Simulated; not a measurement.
Run report: CaZr, geometry relaxation

- system: CaZr (P-6m2, 2 atoms in the cell)
- method: DFT, PBE, plane waves, PAW, no spin polarisation

The structure was made by swapping elements on the sites of another compound; it need not be a known phase. The run did not end well.

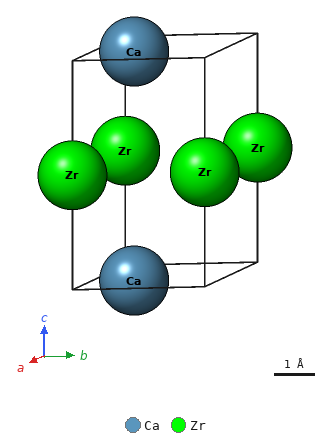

Fig. 1: The input geometry (spheres-only view of the cell of the calculation, seen slightly off an axis).

The input:
```yaml
crystal:
  lattice:
    - [3.3362246318, 0.0, 0.0]
    - [-1.6681123159, 2.8892552839, 0.0]
    - [0.0, 0.0, 5.8599677114]
  atoms:
    - { symbol: Ca, position: [0.6666666667, 0.3333333333, 0.0] }
    - { symbol: Zr, position: [0.0, 0.0, 0.5] }
basis:
  ecutwfc: 420
kpoints:
  mp_grid: { grid: [18, 18, 10] }
hamiltonian:
  xc: pbe
scf:
  occupations: { method: gaussian, width: 0.1 }
  max_iter: 3
output:
  forces: true
  eigenvalues: true
  stress: true
relax:
  adjacent_minimum: "off"
  f_tol: 0.01
  max_steps: 80
  cell: { stress_tol: 0.05 }
```

Launch command:
```bash
dft run input.yaml --threads 1 --pin off --max-ram 2560MiB --backend cpu --events-out ev --progress --plain --runs-dir out
```

The program's output:
```
The last accepted step is kept in [file] (removed where the run ends without a failure and the disk answers)
Engine: dft, x86_64-unknown-linux-gnu
Pseudopotentials: kind: paw
Pseudopotential: Ca, paw, valence charge 10, recommended cutoff 420 eV (normal), Ca.paw
Pseudopotential: Zr, paw, valence charge 12, recommended cutoff 420 eV (normal), Zr.paw
Functional definition: PBE
  parameter kappa = 0.804
  parameter beta = 0.06672455060314922
  exchange = pbe_x(kappa = kappa, mu = beta*pi^2/3)
  correlation = pbe_c(beta = beta)
Crystal: 2 atoms, lattice volume = 56.485 Å³
Basis set: ecut = 420 eV, 1135 PW (Γ), exchange–correlation on 48×48×80 points (8 copies of the dense FFT grid, shifted against one another)
Bands: 15, of which v1, the nominal top of the filled ones, is band 11 counted from 1 (10 counted from 0)
Symmetry: 12 space group operations
Space group: P-6m2 (ITA 187), of the structure as read, at distance tolerance 3.8e-5 Å
k-points: 222 of 3240 (time reversal used)
Non-local potential: Ca, projectors of the file, l = 0: 3, l = 1: 2, l = 2: 2
Non-local potential: Zr, projectors of the file, l = 0: 3, l = 1: 2, l = 2: 2, l = 3: 2
PAW form: soft (Blöchl's): semilocal exchange-correlation on the pseudo side does not see the compensation charge
PAW one-centre angular grid: Ca, 110 points (default); XC on 64 Gauss nodes
PAW one-centre angular grid: Zr, 590 points (default); XC on 64 Gauss nodes
Initial density: superposition of atomic densities (neutral atoms: chi_scale 0, normalization atom), corrected by the library's trained network
Initial wavefunctions: pseudopotential atomic-orbital guess
Functional: x = pbe(κ = 0.804, μ = 0.2195149727645171), c = pbe(β = 0.06672455060314922)
SCF iter   1: F=—  HF=-5999.920351 eV  |F-HF|=—  |Δ(HF+E_count)|=         —  Δρ=4.21e-3  dr2=9.65e-3  ethr=1.77e-3  ⟨swp⟩=4.1  Hψ=40478  notcnv=0
preconditioner: auto → Kerker (q_TF=auto, 2.332 Å⁻¹)  [metal: Δε(μ)=0.001 eV  Ē_g=2.682 eV  σ=0.100 eV  W_gap=0.00  n_scr=10 (ndim 8)  ℏωp=12.1 eV  f_vac=0.000  D(μ)=2.61/eV (n_scr^D=22)]
SCF iter   2: F=—  HF=-5999.919548 eV  |F-HF|=—  |Δ(HF+E_count)|=   8.03e-4  Δρ=2.42e-3  dr2=3.13e-3  ethr=4.38e-5  ⟨swp⟩=3.0  Hψ=17477  notcnv=0
SCF iter   3: F=—  HF=-5999.919379 eV  |F-HF|=—  |Δ(HF+E_count)|=   1.69e-4  Δρ=4.33e-4  dr2=1.18e-4  ethr=1.42e-5  ⟨swp⟩=3.0  Hψ=17468  notcnv=0
Error: did not converge after 3 iterations: dr2 = 1.18e-4 (threshold 1.00e-7), under the density mixer `msr1`, which `scf.mixing.algorithm: auto` chose by the deck's other keys (type `scf.mixing.algorithm: msr1` to keep it); raise `scf.max_iter`, which need not help a stalled SCF, or adjust the mixing (`scf.mixing`) or, under a smearing, its width (`scf.occupations.width`, in either direction: another width is another result); this SCF holds its density and magnetisation to the symmetry operations that it keeps, and cannot end on a state that breaks one of them: if the state sought breaks one, re-run with `crystal.symmetry.detect: false`, without `crystal.symmetry.time_reversal: true`, on a non-collinear deck whose state breaks time reversal, with `crystal.symmetry.time_reversal: false` beside it (there exact exchange or a DFT+U term alone can polarise the run; a magnetic state wants starting moments), where the deck allows it (that run may end on another state, and need not converge either); this run sums exchange and correlation on more points than the dense box has (`basis.xc_grid`), where a deck that converges on the dense box may not converge: try another level (where the key is left out runs that use forces, runs that use the stress, dielectric runs by a finite field, finite-displacement phonons, runs of phonons.displacement_patterns under a GGA or a meta-GGA, phonons by method: dfpt, dielectric runs by the response, runs on support functions, runs on PAW files under a meta-GGA or a hybrid on one, runs at kind: all_electron or under a hybrid on a GGA, runs under a text's formulas of a gradient, and runs on PAW files that evaluate rPW86 or Becke's exchange or LYP's correlation can take a finer level, which can go by the root key accuracy; a number is taken as typed), or, where it is served, `1`, the dense box, on which forces and the stress change with where the atoms sit on the grid; a lower level also moves a field's Born charges, by the response (dielectric, § Limitations, in the input reference) or by a finite field; under a meta-GGA, try another mixer (`scf.mixing.algorithm: anderson` or `broyden`); mind that the stability of the state on which such a run converges can go unchecked at the default of `scf.lower_state_search`; see `basis.xc_grid`, Limitations — the other mixer that `auto` picks from is left to try (`scf.mixing.algorithm: broyden`); it can need more iterations, either can converge an SCF that the other leaves open, and the two can end on different states; the input reference at `scf.mixing.algorithm` says more, and from which start to try it
```

What the run reported:

| quantity | value |
| --- | --- |
| outcome | not converged |
| space group (tolerance 0.01 Å) | P-6m2 (187) |
| hardware | 1 thread of INTEL XEON PLATINUM @ 2.30GHz (Emerald Rapids), 24 GiB of memory available, shared host |
| wall time | 7.5 s |
| peak memory | 0.53 GiB |

What went wrong:

This input holds a deliberate fault: too few SCF iterations. The cap is below what the field needs. The run did not converge: “did not converge after 3 iterations: dr2 = 1.18e-4 (threshold 1.00e-7), under the density mixer `msr1`, which `scf.mixing.algorithm: auto` chose by the deck's other keys (type `scf.mixing.algorithm: msr1` to keep it) …” Its last values are not results.
